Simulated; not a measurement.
## (PbSe)1(SnTe)2 [001] superlattice, started as rocksalt type: phonons and vibrational spectra

Aim: the vibrations of (PbSe)1(SnTe)2 [001] superlattice, started as rocksalt type, their spectra, and whether the structure is stable.

Main program and level: unnamed code; DFT PBEsol, scalar-relativistic, plane waves, PAW.

The structure was built from a prototype and need not be the compound's stable phase.

## 1. The starting structure

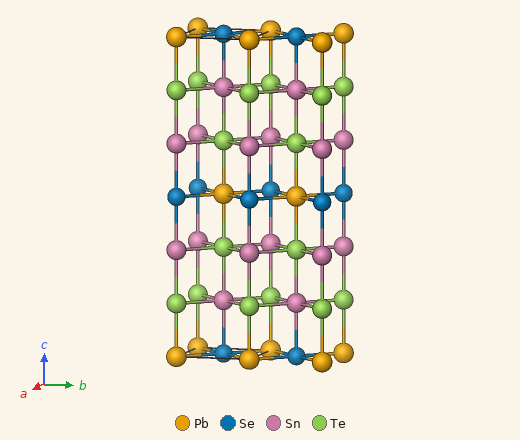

Start, viewed slightly off an axis; lead orange, selenium blue, tin pink, tellurium green. 1×2×1 cells are drawn. This picture shows the conventional cell, with its axes. Some periodic images of atoms are drawn too.

## 2. Relaxation

Harmonic phonons are second derivatives at a point where the forces vanish, and they are wanted at zero stress, so atoms and cell are relaxed first.

Contents of input.yaml:

```yaml
crystal:
  lattice:
    - [3.12333, 3.12333, 0.0]
    - [-3.12333, 3.12333, 0.0]
    - [3.12333, 0.0, 9.37]
  atoms:
    - { symbol: Pb, position: [0.0, 0.0, 0.0] }
    - { symbol: Se, position: [0.5, 0.5, 0.0] }
    - { symbol: Sn, position: [0.333333, 0.666667, 0.333333] }
    - { symbol: Sn, position: [0.666667, 0.333333, 0.666667] }
    - { symbol: Te, position: [0.833333, 0.166667, 0.333333] }
    - { symbol: Te, position: [0.166667, 0.833333, 0.666667] }
kpoints:
  mp_grid: { grid: [8, 8, 8] }
hamiltonian:
  xc: pbesol
scf:
  occupations: { method: gaussian, width: 0.01 }
output:
  forces: true
  stress: true
  eigenvalues: true
relax:
  adjacent_minimum: "off"
  f_tol: 0.005
  max_steps: 80
  cell: { stress_tol: 0.05 }
```

Launch:

```
> dft run input.yaml --threads 4 --pin off --max-ram 14336MiB --backend cpu --events-out ev --progress --plain --runs-dir out
```

Numbers of over 12 decimals in the logs are rounded to 6 here.

The program printed:

```text
Warning: the atoms were moved onto the symmetric positions of the space group found under crystal.symmetry.tolerance 1.0e-5 (fractional; no operation is sought that the atoms, as they stand in a round, miss by more than twice it, and no atom is moved by as much as it), and the run uses the moved positions. Before a round's move an operation carried an atom to 6.25e-6 Å from where it should land, the largest such dist [...]
Engine: dft, aarch64-unknown-linux-gnu
Pseudopotentials: kind: paw
Pseudopotential: Pb, paw, valence charge 14, recommended cutoff 420 eV (normal), Pb.paw
Pseudopotential: Se, paw, valence charge 16, recommended cutoff 420 eV (normal), Se.paw
Pseudopotential: Sn, paw, valence charge 14, recommended cutoff 420 eV (normal), Sn.paw
Pseudopotential: Te, paw, valence charge 16, recommended cutoff 420 eV (normal), Te.paw
Functional definition: PBEsol
  exchange = pbesol_x
  correlation = pbesol_c
Crystal: 6 atoms, lattice volume = 182.812 Å³
Basis set: ecut = 420 eV, 3679 PW (Γ), exchange–correlation on 60×60×144 points (8 copies of the dense FFT grid, shifted against one another)
Bands: 54, of which v1, the nominal top of the filled ones, is band 45 counted from 1 (44 counted from 0)
Symmetry: 16 space group operations
Space group: I4/mmm (ITA 139), of the structure as read, at distance tolerance 5.7e-5 Å
k-points: 59 of 512
Non-local potential: Pb, projectors of the file, l = 0: 2, l = 1: 2, l = 2: 2, l = 3: 2
Non-local potential: Se, projectors of the file, l = 0: 2, l = 1: 2, l = 2: 3, l = 3: 1
Non-local potential: Sn, projectors of the file, l = 0: 2, l = 1: 2, l = 2: 2, l = 3: 2
Non-local potential: Te, projectors of the file, l = 0: 2, l = 1: 2, l = 2: 2, l = 3: 2
PAW form: soft (Blöchl's): semilocal exchange-correlation on the pseudo side does not see the compensation charge
PAW frozen core: Pb, regenerated for the run's functional, and the local potential with it (the file was generated under x = pbe(κ = 0.804, μ = 0.219515), c = pbe(β = 0.066725))
PAW frozen core: Se, regenerated for the run's functional, and the local potential with it (the file was generated under x = pbe(κ = 0.804, μ = 0.219515), c = pbe(β = 0.066725))
PAW frozen core: Sn, regenerated for the run's functional, and the local potential with it (the file was generated under x = pbe(κ = 0.804, μ = 0.219515), c = pbe(β = 0.066725))
PAW frozen core: Te, regenerated for the run's functional, and the local potential with it (the file was generated under x = pbe(κ = 0.804, μ = 0.219515), c = pbe(β = 0.066725))
PAW one-centre angular grid: Pb, 590 points (default); XC on 64 Gauss nodes
PAW one-centre angular grid: Se, 590 points (default); XC on 64 Gauss nodes
PAW one-centre angular grid: Sn, 590 points (default); XC on 64 Gauss nodes
PAW one-centre angular grid: Te, 590 points (default); XC on 64 Gauss nodes
Initial density: superposition of atomic densities (neutral atoms: chi_scale 0, normalization atom), corrected by the library's trained network
Initial wavefunctions: pseudopotential atomic-orbital guess
Functional: x = pbesol(κ = 0.804, μ = 0.123457), c = pbesol(β = 0.046)
SCF iter   1: F=—  HF=-42883.782977 eV  |F-HF|=—  |Δ(HF+E_count)|=         —  Δρ=2.61e-3  dr2=2.95e-2  ethr=1.77e-3  ⟨swp⟩=7.4  Hψ=13028  notcnv=0
preconditioner: auto → Resta (q_TF=auto, 2.424 Å⁻¹)  ε∞=3.4  [insulator: Δε(μ)=0.078 eV  Ē_g=11.121 eV  σ=0.010 eV  W_gap=1.00  n_scr=50 (ndim 8)  ℏωp=17.4 eV  f_vac=0.012  D(μ)=0.00/eV (n_scr^D=0)  ε∞_Penn≈3.4]
SCF iter   2: F=—  HF=-42883.771497 eV  |F-HF|=—  |Δ(HF+E_count)|=   1.15e-2  Δρ=1.17e-3  dr2=2.03e-3  ethr=3.27e-5  ⟨swp⟩=3.1  Hψ=5564  notcnv=0  defer=153
SCF iter   3: F=—  HF=-42883.770887 eV  |F-HF|=—  |Δ(HF+E_count)|=   6.10e-4  Δρ=3.98e-4  dr2=3.55e-4  ethr=2.25e-6  ⟨swp⟩=2.1  Hψ=6043  notcnv=0  defer=153
SCF iter   4: F=—  HF=-42883.770893 eV  |F-HF|=—  |Δ(HF+E_count)|=   5.72e-6  Δρ=1.60e-4  dr2=4.83e-5  ethr=3.94e-7  ⟨swp⟩=2.1  Hψ=3578  notcnv=0  defer=153
SCF iter   5: F=—  HF=-42883.770892 eV  |F-HF|=—  |Δ(HF+E_count)|=   1.26e-6  Δρ=2.25e-5  dr2=1.47e-6  ethr=5.36e-8  ⟨swp⟩=2.0  Hψ=4622  notcnv=0  defer=153
SCF iter   6: F=—  HF=-42883.770892 eV  |F-HF|=—  |Δ(HF+E_count)|=   3.04e-7  Δρ=1.06e-5  dr2=2.33e-7  ethr=1.63e-9  ⟨swp⟩=2.0  Hψ=5688  notcnv=0  defer=153
SCF iter   7: F=-42883.770892 eV  HF=-42883.770892 eV  |F-HF|=3.94e-9  |Δ(HF+E_count)|=   3.48e-8  Δρ=3.13e-6  dr2=2.82e-8  ethr=1.11e-10  ⟨swp⟩=10.8  Hψ=16011  notcnv=0
SCF 1 converged in 7 iterations: F = -42883.770892 eV  dr2 = 2.82e-8
  greatest PAW one-centre occupation: 1.000 electrons in one spin orbital (limit 2), on the Se atom at site 1 (counted from 0), in its partial waves of l = 2
relax step   1: F+E_penalty+E_count = -42883.77089214 eV  Δ(F+E_penalty+E_count) = +0.000e0 eV  max|allowed force component| = 2.935e-1 eV/Å  Δτ_max = 0.0000 Å  P = -0.253 GPa  Ω = 182.812 Å³  (7 SCF iters, dr2 threshold 1.00e-7 eV, accepted)
Crystal: 6 atoms, lattice volume = 181.297 Å³
Basis set: ecut = 420 eV, 3599 PW (Γ), exchange–correlation on 60×60×144 points (8 copies of the dense FFT grid, shifted against one another)
Initial density: handed on by an earlier stage of this run
Initial wavefunctions: those handed on with the density
iter 1 solved again at ethr=6.98e-5 eV; its pass at ethr=3.10e-3 eV (dr2=6.29e-2 eV) is discarded
SCF iter   1: F=—  HF=-42883.838127 eV  |F-HF|=—  |Δ(HF+E_count)|=         —  Δρ=2.64e-3  dr2=6.54e-2  ethr=6.98e-5  ⟨swp⟩=3.0  Hψ=14559  notcnv=0
preconditioner: auto → Resta (q_TF=auto, 2.428 Å⁻¹)  ε∞=3.4  [insulator: Δε(μ)=0.165 eV  Ē_g=11.145 eV  σ=0.010 eV  W_gap=1.00  n_scr=50 (ndim 8)  ℏωp=17.4 eV  f_vac=0.008  D(μ)=0.00/eV (n_scr^D=0)  ε∞_Penn≈3.4]
SCF iter   2: F=—  HF=-42883.825532 eV  |F-HF|=—  |Δ(HF+E_count)|=   1.26e-2  Δρ=1.39e-3  dr2=5.12e-3  ethr=6.98e-5  ⟨swp⟩=3.4  Hψ=4531  notcnv=0
SCF iter   3: F=—  HF=-42883.824371 eV  |F-HF|=—  |Δ(HF+E_count)|=   1.16e-3  Δρ=5.18e-4  dr2=7.83e-4  ethr=5.68e-6  ⟨swp⟩=2.9  Hψ=5677  notcnv=0  defer=3
SCF iter   4: F=—  HF=-42883.824279 eV  |F-HF|=—  |Δ(HF+E_count)|=   9.18e-5  Δρ=1.80e-4  dr2=6.20e-5  ethr=8.70e-7  ⟨swp⟩=2.1  Hψ=6190  notcnv=0  defer=3
SCF iter   5: F=—  HF=-42883.824280 eV  |F-HF|=—  |Δ(HF+E_count)|=   7.62e-7  Δρ=4.63e-5  dr2=5.10e-6  ethr=6.89e-8  ⟨swp⟩=2.0  Hψ=5837  notcnv=0  defer=3
SCF iter   6: F=—  HF=-42883.824281 eV  |F-HF|=—  |Δ(HF+E_count)|=   6.52e-7  Δρ=1.53e-5  dr2=6.02e-7  ethr=6.67e-10  ⟨swp⟩=7.8  Hψ=15322  notcnv=0
SCF iter   7: F=-42883.824281 eV  HF=-42883.824281 eV  |F-HF|=3.18e-8  |Δ(HF+E_count)|=   1.91e-7  Δρ=4.90e-6  dr2=4.40e-8  ethr=6.67e-10  ⟨swp⟩=4.8  Hψ=10598  notcnv=0
SCF 2 converged in 7 iterations: F = -42883.824281 eV  dr2 = 4.40e-8
relax step   2: F+E_penalty+E_count = -42883.82428113 eV  Δ(F+E_penalty+E_count) = -5.339e-2 eV  max|allowed force component| = 2.091e-1 eV/Å  Δτ_max = 0.1273 Å  P = -0.131 GPa  Ω = 181.297 Å³  energy of the carried Pulay correction = +2.490e-4 eV  (7 SCF iters, dr2 threshold 6.00e-7 eV, accepted)
Crystal: 6 atoms, lattice volume = 180.807 Å³
Basis set: ecut = 420 eV, 3591 PW (Γ), exchange–correlation on 60×60×144 points (8 copies of the dense FFT grid, shifted against one another)
iter 1 solved again at ethr=5.85e-6 eV; its pass at ethr=3.10e-3 eV (dr2=5.27e-3 eV) is discarded
SCF iter   1: F=—  HF=-42883.836095 eV  |F-HF|=—  |Δ(HF+E_count)|=         —  Δρ=7.47e-4  dr2=5.19e-3  ethr=5.85e-6  ⟨swp⟩=3.2  Hψ=15179  notcnv=0
preconditioner: auto → Resta (q_TF=auto, 2.429 Å⁻¹)  ε∞=3.4  [insulator: Δε(μ)=0.128 eV  Ē_g=11.206 eV  σ=0.010 eV  W_gap=1.00  n_scr=50 (ndim 8)  ℏωp=17.5 eV  f_vac=0.008  D(μ)=0.00/eV (n_scr^D=0)  ε∞_Penn≈3.4]
SCF iter   2: F=—  HF=-42883.835182 eV  |F-HF|=—  |Δ(HF+E_count)|=   9.13e-4  Δρ=3.70e-4  dr2=3.32e-4  ethr=5.76e-6  ⟨swp⟩=3.2  Hψ=4469  notcnv=0
SCF iter   3: F=—  HF=-42883.835100 eV  |F-HF|=—  |Δ(HF+E_count)|=   8.20e-5  Δρ=1.62e-4  dr2=5.72e-5  ethr=3.69e-7  ⟨swp⟩=2.5  Hψ=5095  notcnv=0
SCF iter   4: F=—  HF=-42883.835093 eV  |F-HF|=—  |Δ(HF+E_count)|=   7.59e-6  Δρ=4.07e-5  dr2=3.55e-6  ethr=6.36e-8  ⟨swp⟩=2.0  Hψ=5841  notcnv=0
SCF iter   5: F=-42883.835093 eV  HF=-42883.835093 eV  |F-HF|=7.82e-8  |Δ(HF+E_count)|=   3.31e-7  Δρ=1.25e-5  dr2=3.36e-7  ethr=6.67e-10  ⟨swp⟩=7.4  Hψ=15319  notcnv=0
SCF 3 converged in 5 iterations: F = -42883.835093 eV  dr2 = 3.36e-7
relax step   3: F+E_penalty+E_count = -42883.83509250 eV  Δ(F+E_penalty+E_count) = -1.081e-2 eV  max|allowed force component| = 1.204e-2 eV/Å  Δτ_max = 0.0445 Å  P = +0.047 GPa  Ω = 180.807 Å³  energy of the carried Pulay correction = +3.302e-4 eV  (5 SCF iters, dr2 threshold 6.00e-7 eV, accepted)
[...]
relax step   4: F+E_penalty+E_count = -42883.83522218 eV  Δ(F+E_penalty+E_count) = -1.297e-4 eV  max|allowed force component| = 1.739e-3 eV/Å  Δτ_max = 0.0029 Å  P = -0.009 GPa  Ω = 181.032 Å³  energy of the carried Pulay correction = +2.928e-4 eV  (5 SCF iters, dr2 threshold 3.02e-8 eV, accepted)
Initial wavefunctions: pseudopotential atomic-orbital guess (no wavefunctions were taken with the density)
iter 1 solved again at ethr=1.90e-7 eV; its pass at ethr=3.10e-3 eV (dr2=1.71e-4 eV) is discarded
SCF iter   1: F=—  HF=-42883.834948 eV  |F-HF|=—  |Δ(HF+E_count)|=         —  Δρ=9.69e-6  dr2=3.26e-8  ethr=1.90e-7  ⟨swp⟩=3.9  Hψ=22117  notcnv=0
eigensolver tolerance schedule: the retry pair's looser diagonalisation over-reported the residual by 5251.21 of it (diagonalisation noise at 0.47 of the residual, at the tolerance the schedule requests for it); recorded, not acted on — ethr = c·dr2/N_el stays at c = 1.0e-1
preconditioner: auto → Resta (q_TF=auto, 2.428 Å⁻¹)  ε∞=3.4  [insulator: Δε(μ)=0.132 eV  Ē_g=11.192 eV  σ=0.010 eV  W_gap=1.00  n_scr=50 (ndim 8)  ℏωp=17.5 eV  f_vac=0.008  D(μ)=0.00/eV (n_scr^D=0)  ε∞_Penn≈3.4]
SCF iter   2: F=—  HF=-42883.834935 eV  |F-HF|=—  |Δ(HF+E_count)|=   1.22e-5  Δρ=5.17e-6  dr2=1.23e-8  ethr=3.62e-11  ⟨swp⟩=3.7  Hψ=8448  notcnv=0
SCF iter   3: F=—  HF=-42883.834935 eV  |F-HF|=—  |Δ(HF+E_count)|=   6.29e-9  Δρ=1.03e-6  dr2=1.41e-9  ethr=1.36e-11  ⟨swp⟩=2.0  Hψ=5546  notcnv=0
SCF iter   4: F=—  HF=-42883.834935 eV  |F-HF|=—  |Δ(HF+E_count)|=  2.18e-11  Δρ=3.19e-7  dr2=2.19e-10  ethr=1.56e-12  ⟨swp⟩=2.0  Hψ=5841  notcnv=0
SCF iter   5: F=-42883.834935 eV  HF=-42883.834935 eV  |F-HF|=1.46e-11  |Δ(HF+E_count)|=  3.64e-11  Δρ=1.16e-7  dr2=4.93e-11  ethr=1.00e-12  ⟨swp⟩=5.2  Hψ=12178  notcnv=0
SCF 5 converged in 5 iterations: F = -42883.834935 eV  dr2 = 4.93e-11
relax step   5: F+E_penalty+E_count = -42883.83493546 eV  Δ(F+E_penalty+E_count) = +2.867e-4 eV  max|allowed force component| = 1.718e-3 eV/Å  Δτ_max = 0.0000 Å  P = -0.009 GPa  Ω = 181.032 Å³  stress off target by 2.19e-2 GPa  SCF on the basis re-selected at this cell (its energy is not comparable with the rows above)  (5 SCF iters)
basis re-selected at this cell: Δ(F+E_penalty+E_count) = +2.867e-4 eV, ΔP = -0.000 GPa vs the last step (what re-selecting the basis moved, of the pressure what is left beyond the Pulay correction that the steps carried, after the strain that the cell walked since its last selection, with what the two solves' SCF thresholds leave and, on support functions, any second-order correction that the steps lacked; it is no m [...]
SCF converged after 5 iterations
Free energy (F): -42883.834935 eV
Harris-Foulkes:  -42883.834935 eV  (|F-HF|=1.46e-11)
Internal energy: -42883.834935 eV  (E = F + TS)
E sigma→0 (E₀):  -42883.834935 eV
Fermi energy:    9.439996 eV
--- Per-component energies (eV) ---
  E_band       = -1134.191659
  E_kinetic    = 1139.901801
  E_local      = -7817.471085  (includes V_loc(G=0)·N_el)
  E_nonlocal   = -918.085749
  E_hartree    = 4335.665296
  E_xc         = -1330.100875
  E_vxc        = -635.425091  (∫ρ·V_xc dr)
  E_paw        = -29415.207767  (= ΣΔE_a)
  E_vpaw       = -1574.441261  (= ΣTr[D̂ρ^β])
  E_aug_tail   = -0.000923  (compensation charges beyond the density's cutoff)
  E_ewald      = -8880.925512
  E_core_change = 2.389877  (= ΣΔE_core)
  E_smearing   = -0.000000  (= −TS)
  E_closure    = -0.000000  (closes the sum)
  Σ components = -42883.834935   (vs F -42883.834935, Δ=0.00e0)
--- Forces (eV/Å), atoms counted from 1 ---
  atom   1  Pb    -0.00000000     0.00000000     0.00000000
  atom   2  Se     0.00000000    -0.00000000     0.00000000
  atom   3  Sn    -0.00000000     0.00000000     0.00171754
  atom   4  Sn    -0.00000000     0.00000000    -0.00171754
  atom   5  Te     0.00000000     0.00000000     0.00070044
  atom   6  Te     0.00000000     0.00000000    -0.00070044
  max |Σ_I F_I| component: 3.39e-19 eV/Å
--- Stress (GPa, compression-positive) ---
       -0.021903      -0.000000       0.000000
        0.000000      -0.021903       0.000000
        0.000000       0.000000       0.015863
  P = ⅓ Tr σ = -0.0093 GPa (-0.093 kbar)
--- Band table (eV; the first three rows and the last of 59) ---
  k-point 0: bands = [... 41 lower, 6.1942, 7.4065, 7.4065, 7.4218, 12.1105, 12.5337, 12.8052, 13.2002, ... 5 higher]
  k-point 1: bands = [... 41 lower, 6.6540, 7.3726, 7.3726, 7.6005, 12.0630, 12.1973, 12.6237, 13.0578, ... 5 higher]
  k-point 2: bands = [... 41 lower, 7.2763, 7.2763, 7.3905, 8.0701, 11.3674, 11.9843, 12.2696, 12.8266, ... 5 higher]
  k-point 58: bands = [... 41 lower, 5.6685, 6.2009, 6.5267, 8.6416, 10.5797, 12.1899, 12.1899, 13.5507, ... 5 higher]
--- Relaxed structure (4 steps of the walk, 4 accepted, 1 SCFs on fresh bases) ---
  F+E_penalty+E_count = -42883.83493546 eV   max|allowed force component| = 1.718e-3 eV/Å   (the final SCF, on the basis selected at the relaxed cell)
  cell:  # Å, volume = 181.0323 Å³
    - [3.114278, 3.114278, 0.0]
    - [-3.114278, 3.114278, 0.0]
    - [3.114278, 0, 9.332785]
  atoms:
    - { symbol: Pb, position: [0, 0, -1.1570994370176143e-19] }
    - { symbol: Se, position: [0.5, 0.5, -1.1570994370176143e-19] }
    - { symbol: Sn, position: [0.340123, 0.659877, 0.319753] }
    - { symbol: Sn, position: [0.659877, 0.340123, 0.680247] }
    - { symbol: Te, position: [0.829084, 0.170916, 0.341832] }
    - { symbol: Te, position: [0.170916, 0.829084, 0.658168] }
```

Run time: 50 s. Hardware: 4 threads of Arm Neoverse V1, shared host; peak memory 0.89 GiB; 3.3 min of CPU time.

The steps of the relaxation:

```
step  energy less that of the first step (eV)  largest force component (eV/Å)  pressure (GPa)  volume (Å³)
   1                                   0.0000                          0.2935           -0.25       182.81
   2                                  -0.0534                          0.2091           -0.13       181.30
   3                                  -0.0642                          0.0120            0.05       180.81
   4                                  -0.0643                          0.0017           -0.01       181.03
  5*                                  -0.0640                          0.0017           -0.01       181.03
```

Relaxation steps marked * repeat the geometry before them on a plane-wave basis chosen anew for their cell, so energy and pressure can jump there.

Forces are held to the 16 operations that the run works with; a distortion that breaks them can't arise in this run.

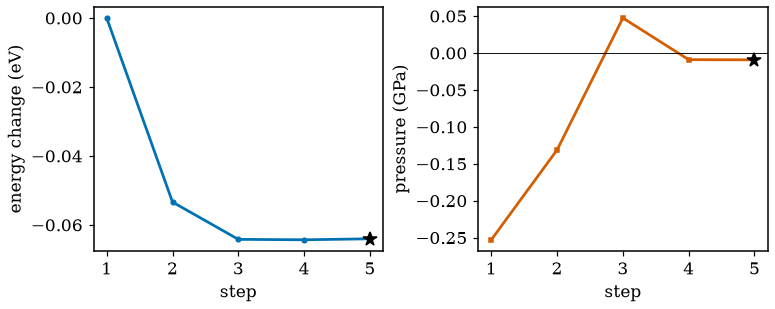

Energy and pressure along the relaxation. Stars mark steps on a basis chosen anew.

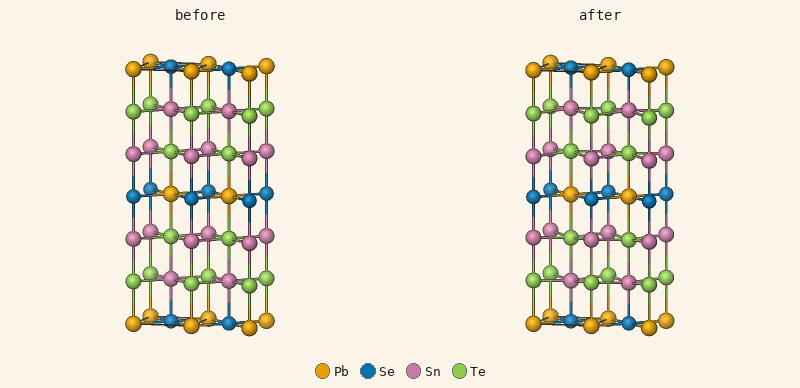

The structure before and after the relaxation, drawn at the same scale.

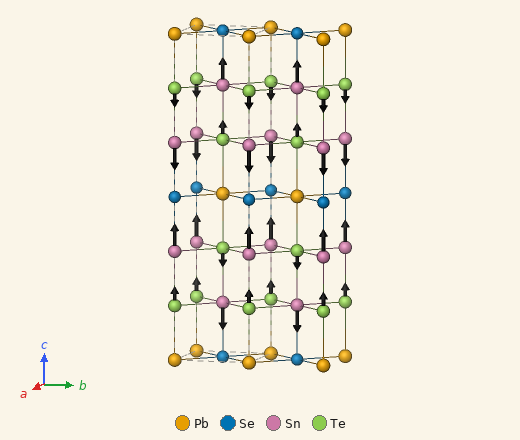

Displacements in the relaxation, exaggerated, measured against the changing cell; the longest in the cell stands for 0.13 Å. 1×2×1 conventional cells are drawn. Some periodic images of atoms are drawn too.

```
conventional cell, symmetrised  before   after  change
                         a (Å)   4.417   4.404  -0.3 %
                         b (Å)   4.417   4.404  -0.3 %
                         c (Å)  18.740  18.666  -0.4 %
              volume (Å³/atom)   30.47   30.17  -1.0 %
```

The atoms that moved most (Å, as changes of fractional coordinates times the final cell):

```
atom     dx     dy      dz  length
 Sn3  0.000  0.000  -0.127   0.127
 Sn4  0.000  0.000   0.127   0.127
 Te5  0.000  0.000   0.079   0.079
 Te6  0.000  0.000  -0.079   0.079
```

This step gave:

| Property | Result |
| --- | --- |
| pressure | -0.009314 GPa |
| gap on the k-mesh | 0.1320 eV |
| volume per atom | 30.17 Å³ |
| direct gap on mesh | 0.1320 eV |

In this step the volume went from 30.47 to 30.17 Å³/atom.

## 3. Tight relaxation

Phonons need a cell at rest on their own settings, so the relaxation is repeated with tight tolerances on forces and stress, using the mesh and the filling of the phonon run that follows.

input.yaml, the sections that differ from step 2:

```yaml
crystal:
  lattice:
    - [3.1142777364, 3.1142777364, 0.0]
    - [-3.1142777364, 3.1142777364, 0.0]
    - [3.1142777364, 0.0, 9.3327854953]
  atoms:
    - { symbol: Pb, position: [0.0, 0.0, 0.0] }
    - { symbol: Se, position: [0.5, 0.5, 0.0] }
    - { symbol: Sn, position: [0.3401234295, 0.6598765705, 0.319753141] }
    - { symbol: Sn, position: [0.6598765705, 0.3401234295, 0.680246859] }
    - { symbol: Te, position: [0.8290838982, 0.1709161018, 0.3418322035] }
    - { symbol: Te, position: [0.1709161018, 0.8290838982, 0.6581677965] }
relax:
  adjacent_minimum: "off"
  f_tol: 0.001
  max_steps: 60
  cell: { stress_tol: 0.01 }
# kpoints, hamiltonian, scf, output: as in step 2
```

The program printed:

```text
[...]
Crystal: 6 atoms, lattice volume = 181.032 Å³
Basis set: ecut = 420 eV, 3591 PW (Γ), exchange–correlation on 60×60×144 points (8 copies of the dense FFT grid, shifted against one another)
Bands: 54, of which v1, the nominal top of the filled ones, is band 45 counted from 1 (44 counted from 0)
Symmetry: 16 space group operations
[...]
k-points: 59 of 512
[...]
cell:  # Å, volume = 180.9771 Å³
    - [3.113544, 3.113544, 0.0]
    - [-3.113544, 3.113544, 0.0]
    - [3.113544, 0, 9.334338]
  atoms:
    - { symbol: Pb, position: [0, 0, 0] }
    - { symbol: Se, position: [0.5, 0.5, 0] }
    - { symbol: Sn, position: [0.340105, 0.659895, 0.319791] }
    - { symbol: Sn, position: [0.659895, 0.340105, 0.680209] }
    - { symbol: Te, position: [0.829071, 0.170929, 0.341858] }
    - { symbol: Te, position: [0.170929, 0.829071, 0.658142] }
[key lines of the parts left out:]
SCF converged after 5 iterations
Free energy (F): -42883.834940 eV
Fermi energy:    9.444979 eV
P = ⅓ Tr σ = 0.0051 GPa (0.051 kbar)
```

Run time: 29 s. Hardware: 4 threads; peak memory 0.88 GiB.

Little changed from the start: no atom moved by 0.005 Å and no cell edge by 0.1 %.

Numbers from this step:

* pressure: 0.005059 GPa
* gap on the k-mesh: 0.1322 eV
* volume per atom: 30.16 Å³
* direct gap on mesh: 0.1322 eV

The largest force component left is 0.31 meV/Å and the pressure is 0.005 GPa, within the tolerances set. The cell now holds 30.16 Å³/atom.

[end of part 1 of 2]

[Logs are printed without paths, hosts, clocks, repeated set-up lines and the standing remarks that a program may print on its own settings, such as how far it seeks lower states.]

[Hosts, paths, dates, database ids (printed as entryN), source tags and the programs' standing remarks are cut or masked in the printed files.]
